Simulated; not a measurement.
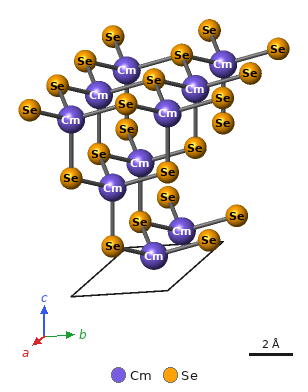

This is the input geometry for a relaxation of a slab of composition CmSe (cut from the F-43m phase). The picture is a ball-and-stick view of the 2 × 1 repeat of the cell, outlined in the plane, without the vacuum, seen slightly off an axis.

The slab is the (1 1 1) face of CmSe.

Level of theory: DFT PBE+U, scalar-relativistic, plane waves, PAW.

Input
```yaml
crystal:
  lattice:
    - [4.6681257479, 0.0, 0.0]
    - [-2.334062874, 4.0427154858, 0.0]
    - [0.0, 0.0, 23.5758946032]
  atoms:
    - { symbol: Cm, position: [0.3333333333, 0.6666666667, 0.3181215443], spin: 7.65 }
    - { symbol: Se, position: [0.6666666667, 0.3333333333, 0.3585389789] }
    - { symbol: Cm, position: [0.6666666667, 0.3333333333, 0.4797912827], spin: 7.65 }
    - { symbol: Se, position: [0.0, 0.0, 0.5202087173] }
    - { symbol: Cm, position: [0.0, 0.0, 0.6414610211], spin: 7.65 }
    - { symbol: Se, position: [0.3333333333, 0.6666666667, 0.6818784557] }
basis:
  ecutwfc: 420
kpoints:
  mp_grid: { grid: [6, 6, 1] }
hamiltonian:
  xc: pbe
  hubbard: { sites: [{ species: Cm, l: f, u_eff: 4.0 }] }
scf:
  occupations: { method: gaussian, width: 0.1 }
  lower_state_search: "off"
output:
  forces: true
  eigenvalues: true
  populations: true
magnetization:
  spin_polarized: true
relax:
  adjacent_minimum: "off"
  f_tol: 0.02
  max_steps: 60
efield:
  axis: 3
  dipole_correction: true
  ramp_width: 0.04
checkpoint:
  read: start.run
  write: ck
  compress: false
  write_wavefunctions: false
  write_every: 100000
```

Launched with:
```bash
dft run input.yaml --threads 4 --pin off --max-ram 10240MiB --backend cpu --events-out ev --progress --plain --runs-dir out
```

### Predict the outcome.

Cm1 moves most relative to the structure's centre: 0.12 Å along the normal (+c). Largest moves by element: Cm 0.12 Å, Se 0.05 Å. The cell doesn't change. Near-neighbour distances that change, for instance: Cm1–Se2 2.859 → 2.807 Å, Cm3–Se4 2.859 → 2.876 Å, Cm5–Se6 2.859 → 2.849 Å. Bond angles that change, for instance: Cm1–Se2–Cm3 109.5° → 106.2°, Cm1–Se2–Cm1 109.5° → 112.5°, Se2–Cm1–Se2 109.5° → 112.5°. Over 3 geometry steps the energy falls by 16.7 meV per cell of the calculation. The largest force component goes from 0.18 to 0.0028 eV/Å. The run may lie on a higher electronic state than the lowest, so the end point isn't shown to be the ground-state structure.

History of the run:

```tsv
step	E − E(0), meV/atom	largest force component, eV/Å
0	0.00	0.1813
1	-2.13	0.1548
2	-2.72	0.0408
3	-2.78	0.0028
```

Final geometry:

```
CELL_PARAMETERS angstrom
4.66813 0.00000 0.00000
-2.33406 4.04272 0.00000
0.00000 0.00000 23.57589
ATOMIC_POSITIONS crystal
Cm 0.33333 0.66667 0.32333
Se 0.66667 0.33333 0.35655
Cm 0.66667 0.33333 0.47764
Se 0.00000 0.00000 0.52026
Cm 0.00000 0.00000 0.64154
Se 0.33333 0.66667 0.68068
```

After the run, drawn alike:

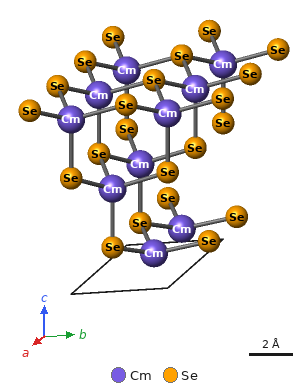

The PBE+U relaxation behind this (6 atoms in its input) took 45 s of wall time on 4 threads of Arm Neoverse V1, with a peak memory of 1.3 GiB. The host was shared, so the time is rough. The program was a development build.
